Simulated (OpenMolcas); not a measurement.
# Single-point calculation, with input and output: SiHBrCl (part 1 of 3)

System: SiHBrCl, multiplicity 2, SMILES Cl[SiH]Br.
Method: HF/6-31G*, UHF (OpenMolcas 26.06).

The geometry comes from this level: GFN2-xTB.

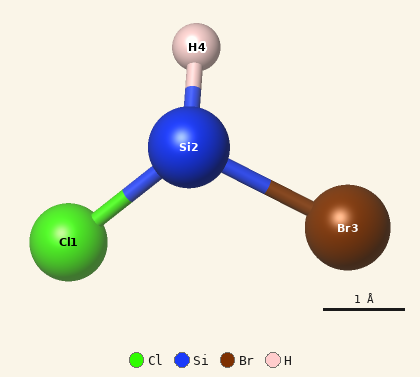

Figure 1. The structure as given in the input (ball-and-stick view, seen on its broad side; atoms are numbered from 1 in the order of the input). Bond lengths as drawn: Br–Si 2.23 Å, Cl–Si 2.02 Å and H–Si 1.45 Å.

### The input
```
* BrClHSi Hartree-Fock
>>> EXPORT MOLCAS_PRINT=2

&gateway
 coord=input.xyz
 basis=6-31G*
 group=NoSym
 ricd

&seward

&scf
 uhf
 spin=2
 prorbitals=1 2
```

### File input.xyz
```
4

Cl    -1.777020    -0.195380    -0.658880
Si    -0.132290     0.228100     0.435140
Br     1.345300    -1.430380     0.292250
H      0.564010     1.397660    -0.068510
```

Machine: 1 thread of Arm Neoverse V1, 24 GiB of memory available, shared host.

Launch command:
```bash
export MOLCAS_MEM=1860
pymolcas step1.inp > step1.log
```

### The program's output
```
--- Start Module: gateway ---

                                              &GATEWAY

                       available to each process: 1.9 GB of memory, 1 thread

++    Symmetry information:
      ---------------------

                    Character Table for C1

                             E
                    a        1  x, y, xy, Rz, z, xz, Ry, yz, Rx, I
--

++    Basis set information:
      ----------------------

      Basis set label: CL.6-31G**....

      Electronic valence basis set:
      ------------------
      Associated Effective Charge  17.000000 au
      Associated Actual Charge     17.000000 au
      Nuclear Model: Point charge

      Shell  nPrim  nBasis  Cartesian Spherical Contaminant
         s      16       4        X
         p      10       3        X
         d       1       1        X

      Basis set label: SI.6-31G**....

      Electronic valence basis set:
      ------------------
      Associated Effective Charge  14.000000 au
      Associated Actual Charge     14.000000 au
      Nuclear Model: Point charge

      Shell  nPrim  nBasis  Cartesian Spherical Contaminant
         s      16       4        X
         p      10       3        X
         d       1       1        X

      Basis set label: BR.6-31G**....

      Electronic valence basis set:
      ------------------
      Associated Effective Charge  35.000000 au
      Associated Actual Charge     35.000000 au
      Nuclear Model: Point charge

      Shell  nPrim  nBasis  Cartesian Spherical Contaminant
         s      22       5        X
         p      16       4        X
         d       5       3        X

      Basis set label: H.6-31G....

      Electronic valence basis set:
      ------------------
      Associated Effective Charge   1.000000 au
      Associated Actual Charge      1.000000 au
      Nuclear Model: Point charge

      Shell  nPrim  nBasis  Cartesian Spherical Contaminant
         s       4       2        X
--

++    Molecular structure info:
      -------------------------

                    ************************************************
                    **** Cartesian Coordinates / bohr, angstrom ****
                    ************************************************

     Center  Label                x              y              z                     x              y              z
        1      CL1             -3.358081      -0.369215      -1.245103             -1.777020      -0.195380      -0.658880
        2      SI2             -0.249992       0.431047       0.822295             -0.132290       0.228100       0.435140
        3      BR3              2.542249      -2.703026       0.552272              1.345300      -1.430380       0.292250
        4      H4               1.065824       2.641195      -0.129465              0.564010       1.397660      -0.068510

                    ***************************************
                    *    InterNuclear Distances / bohr    *
                    ***************************************

               1 CL1           2 SI2           3 BR3           4 H4
    1 CL1      0.000000
    2 SI2      3.817692        0.000000
    3 BR3      6.594780        4.206178        0.000000
    4 H4       5.466091        2.742622        5.586170        0.000000

                    *******************************************
                    *    InterNuclear Distances / angstrom    *
                    *******************************************

               1 CL1           2 SI2           3 BR3           4 H4
    1 CL1      0.000000
    2 SI2      2.020236        0.000000
    3 BR3      3.489807        2.225813        0.000000
    4 H4       2.892531        1.451333        2.956074        0.000000
--

            Nuclear Potential Energy            283.53967444 au

--- Stop Module: gateway /rc=_RC_ALL_IS_WELL_ ---
--- Module gateway spent 2 seconds ---

--- Start Module: seward ---

                                              &SEWARD

                       available to each process: 1.9 GB of memory, 1 thread

               SEWARD will generate:
                  Multipole Moment integrals up to order  2
                  Kinetic Energy integrals
                  Nuclear Attraction integrals (point charge)
                  One-Electron Hamiltonian integrals
                  Velocity integrals
                  Orbital angular momentum around (  0.5409  -1.4804   0.1604 )
                  Velocity quadrupole around (  0.5409  -1.4804   0.1604 )
                  RI decomposed two-electron repulsion integrals stored Cholesky style
                   - acCD auxiliary basis
                   - CD Threshold:   1.00E-04

                   Integrals are discarded if absolute value <: 1.00E-14
                   Integral cutoff threshold is set to       <: 1.00E-16

            Nuclear Potential Energy            283.53967444 au

      Basis set specifications :
      Symmetry species         a
      Basis functions           75

--- Stop Module: seward /rc=_RC_ALL_IS_WELL_ ---

--- Start Module: scf ---

                                                &SCF

                       available to each process: 1.9 GB of memory, 1 thread

++    Input section:
      --------------

      Header of the integral files:

      Cartesian coordinates in angstrom:
      -----------------------------------------------------
      No.  Label        X            Y            Z
      -----------------------------------------------------
       1   CL1       -1.77702000  -0.19538000  -0.65888000
       2   SI2       -0.13229000   0.22810000   0.43514000
       3   BR3        1.34530000  -1.43038000   0.29225000
       4   H4         0.56401000   1.39766000  -0.06851000
      -----------------------------------------------------
      Nuclear repulsion energy =  283.53967444
--

++    Orbital specifications:
      -----------------------

      Symmetry species               1
                                     a
      Frozen orbitals                0
      Occupied orbitals alpha       34
      Occupied orbitals beta        33
      Secondary orbitals alpha      41
      Secondary orbitals beta       42
      Deleted orbitals               0
      Total number of orbitals      75
      Number of basis functions     75
--

      Molecular charge                           0.000

++    Optimization specifications:
      ----------------------------

      SCF Algorithm: LK-RI/DF USCF
      LK screening threshold:                     4.50E-02
      Local-Exchange (LK) algorithm.
       - the density matrix is decomposed
      The actual AO density is used
      Number of density matrices in core                 5
      Maximum number of NDDO SCF iterations            400
      Maximum number of HF SCF iterations              400
      Threshold for SCF energy change             1.00E-09
      Threshold for density matrix                1.00E-04
      Threshold for Fock matrix                   1.50E-04
      Threshold for linear dependence             1.00E-09
      Threshold at which DIIS is turned on        1.50E-01
      Maximum depth in the DIIS procedure                5
      Maximum depth in the BFGS Hessian update          30
      Threshold at which QNR/C2DIIS is turned on  7.50E-02
      Threshold for Norm(delta) (QNR/C2DIIS)      1.00E-03
      All orbitals punched on: UHFORB
--

      Input vectors read from INPORB
      Orbital file label: *Guess orbitals

++ Convergence information
                               UHF SCF        iterations: Energy and convergence statistics

Iter     Tot. SCF        One-elec.       Two-elec.     Energy      Max Dij or  Max Fij      DNorm      TNorm      AccCon     Time
         Energy          Energy          Energy        Change      Delta Norm                                                in Sec.

 The total and one-electron energies are shifted by a value of      3000. a.u.

   1  -320.562858974 -2176.277349399  1572.174815989   0.00E+00    2.08E-01*   2.07E+00*    1.26E+01   6.45E+02   None         0.
   2  -321.111495517 -2186.566907035  1581.915737081  -5.49E-01*   1.24E-01*   3.72E-02*    1.30E+01   6.47E+02   EDIIS        0.
   3  -321.135248621 -2182.984272527  1578.309349470  -2.38E-02*   4.04E-02*   1.14E-02*    1.30E+01   6.46E+02   c2DIIS       0.
   4  -321.139545732 -2184.030233646  1579.351013477  -4.30E-03*   4.59E-02*   6.80E-03*    1.30E+01   6.46E+02   QNRc2DIIS    0.
   5  -321.140026634 -2183.918674967  1579.238973897  -4.81E-04*   4.26E-02*   2.84E-03*    1.30E+01   6.46E+02   QNRc2DIIS    0.
   6  -321.140177284 -2183.966941526  1579.287089806  -1.51E-04*   5.93E-03*   5.03E-04*    1.30E+01   6.46E+02   QNRc2DIIS    0.
   7  -321.140187355 -2183.956632985  1579.276771194  -1.01E-05*   5.67E-03*   2.84E-04*    1.30E+01   6.46E+02   QNRc2DIIS    0.
   8  -321.140190610 -2183.959731775  1579.279866729  -3.26E-06*   1.22E-03*   5.33E-05     1.30E+01   6.46E+02   QNRc2DIIS    0.
   9  -321.140190763 -2183.962714393  1579.282849194  -1.52E-07*   2.67E-04    3.14E-05     1.30E+01   6.46E+02   QNRc2DIIS    0.
  10  -321.140190774 -2183.960760093  1579.280894883  -1.17E-08*   1.33E-04    8.31E-06     1.30E+01   6.46E+02   QNRc2DIIS    0.
  11  -321.140190777 -2183.961284855  1579.281419641  -2.60E-09*   5.48E-05    2.68E-06     1.30E+01   6.46E+02   QNRc2DIIS    0.
  12  -321.140190777 -2183.961147675  1579.281282461  -3.78E-10    1.98E-05    1.98E-06     1.30E+01   6.46E+02   QNRc2DIIS    0.

       Convergence after  12 Iterations
--

 *****************************************************************************************************************************
 *                                             SCF/KS-DFT Program, Final results                                             *
 *                                                       Final Results                                                       *
 *****************************************************************************************************************************

::    Total SCF energy                              -3321.1401907772
      One-electron energy                           -5183.9611476745
      Two-electron energy                            1579.2812824610
      Nuclear repulsion energy                        283.5396744364
      Kinetic energy (interpolated)                  3318.4504019727
      Virial theorem                                    1.0008105557
      Total spin, S(S+1)                                0.7538300517
      Total spin, S                                     0.5019131957
      Max non-diagonal density matrix element           0.0000053863
      Max non-diagonal Fock matrix element              0.0000005803

      All orbitals with orbital energies smaller than  E(LUMO)+0.5 are printed

++    Molecular orbitals:
      -------------------

      Title: UHF orbitals (alpha)

      Molecular orbitals for symmetry species 1: a

      Basis set list:
        1 CL1    1s                 16 CL1    *101               31 SI2    3pz                46 BR3    4px                61 BR3    *110
        2 CL1    2s                 17 CL1    *020               32 SI2    *pz                47 BR3    *px                62 BR3    0310001
        3 CL1    3s                 18 CL1    *011               33 SI2    *200               48 BR3    2py                63 BR3    *101
        4 CL1    *s                 19 CL1    *002               34 SI2    *110               49 BR3    3py                64 BR3    *101
        5 CL1    2px                20 SI2    1s                 35 SI2    *101               50 BR3    4py                65 BR3    0300200
        6 CL1    3px                21 SI2    2s                 36 SI2    *020               51 BR3    *py                66 BR3    *020
        7 CL1    *px                22 SI2    3s                 37 SI2    *011               52 BR3    2pz                67 BR3    *020
        8 CL1    2py                23 SI2    *s                 38 SI2    *002               53 BR3    3pz                68 BR3    0300101
        9 CL1    3py                24 SI2    2px                39 BR3    1s                 54 BR3    4pz                69 BR3    *011
       10 CL1    *py                25 SI2    3px                40 BR3    2s                 55 BR3    *pz                70 BR3    *011
       11 CL1    2pz                26 SI2    *px                41 BR3    3s                 56 BR3    0320000            71 BR3    0300002
       12 CL1    3pz                27 SI2    2py                42 BR3    4s                 57 BR3    *200               72 BR3    *002
       13 CL1    *pz                28 SI2    3py                43 BR3    *s                 58 BR3    *200               73 BR3    *002
       14 CL1    *200               29 SI2    *py                44 BR3    2px                59 BR3    0310100            74 H4     1s
       15 CL1    *110               30 SI2    2pz                45 BR3    3px                60 BR3    *110               75 H4     *s

  Index Energy  Occupation Coefficients ...

    1 -490.0385    1.0000         39 BR3    1s     ( 0.995),

    2 -104.8390    1.0000          1 CL1    1s     ( 0.996),

    3  -68.8672    1.0000         20 SI2    1s     ( 0.997),

    4  -65.2021    1.0000         40 BR3    2s     ( 1.035),

    5  -58.5633    1.0000         44 BR3    2px    (-0.695),    48 BR3    2py    ( 0.630),

    6  -58.5621    1.0000         52 BR3    2pz    ( 0.924),

    7  -58.5619    1.0000         44 BR3    2px    ( 0.701),    48 BR3    2py    ( 0.689),

    8  -10.5757    1.0000          2 CL1    2s     ( 1.031),

    9   -9.8600    1.0000         41 BR3    3s     ( 1.095),

   10   -8.0456    1.0000          5 CL1    2px    ( 0.573),    11 CL1    2pz    ( 0.793),

   11   -8.0423    1.0000          5 CL1    2px    (-0.797),    11 CL1    2pz    ( 0.590),

   12   -8.0416    1.0000          8 CL1    2py    ( 0.977),

   13   -7.4719    1.0000         45 BR3    3px    (-0.745),    49 BR3    3py    ( 0.747),

   14   -7.4655    1.0000         53 BR3    3pz    ( 1.046),
```

Cost: the OpenMolcas run behind this (4 atoms in its input) needed 5.4 s on one thread of Arm Neoverse V1. The machine was shared with other jobs, which can slow a run.
